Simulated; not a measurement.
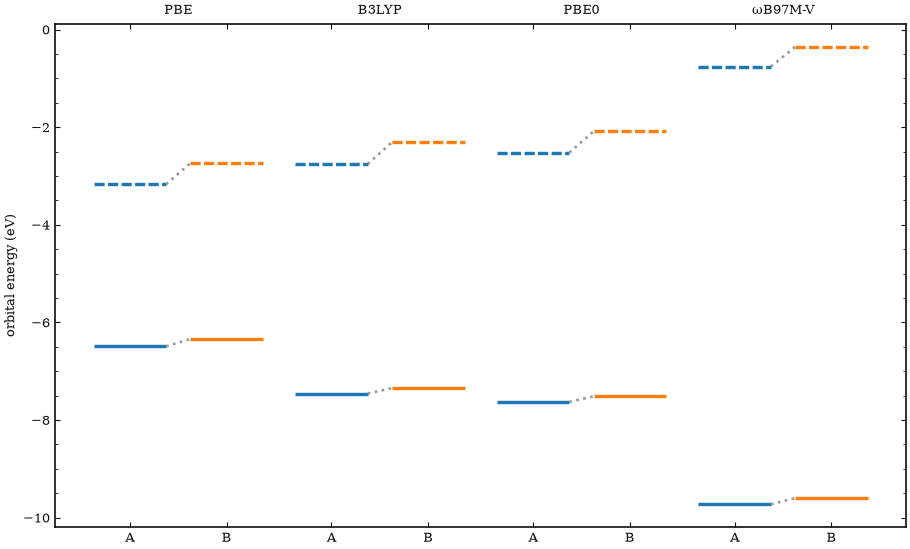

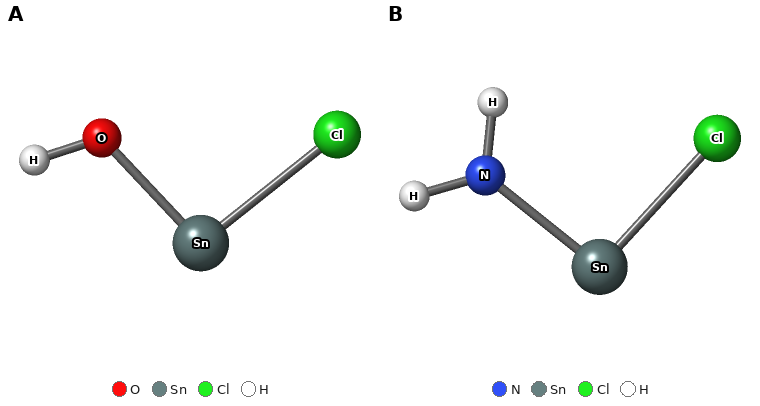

One change: A, SnHOCl (SMILES [OH][Sn][Cl]), becomes B, SnNH₂Cl (SMILES [NH2][Sn][Cl]). OH on Sn is replaced by NH₂. HOMO (solid) and LUMO (dashed) computed in def2-TZVPP at PBE0-D4/def2-TZVP geometries, both minima by their frequencies, gas phase.

Q: What does the change do to HOMO and LUMO?

A: PBE: the HOMO rises by 0.15 eV, the LUMO rises by 0.43 eV, and the separation goes from 3.32 to 3.60 eV. B3LYP: the HOMO rises by 0.11 eV, the LUMO rises by 0.45 eV, and the separation goes from 4.70 to 5.04 eV. PBE0: the HOMO rises by 0.12 eV, the LUMO rises by 0.43 eV, and the separation goes from 5.11 to 5.43 eV. ωB97M-V: the HOMO rises by 0.13 eV, the LUMO rises by 0.41 eV, and the separation goes from 8.97 to 9.25 eV.

Q: Do the functionals agree on the effect?

A: They agree on the direction for both levels; the HOMO shift lies between 0.11 and 0.15 eV and the LUMO shift between 0.41 and 0.45 eV, while the separations themselves differ by up to 5.6 eV between functionals.

Known limits of this run: core potentials past krypton; spin-orbit coupling is left out, and with Sn it can shift these values.
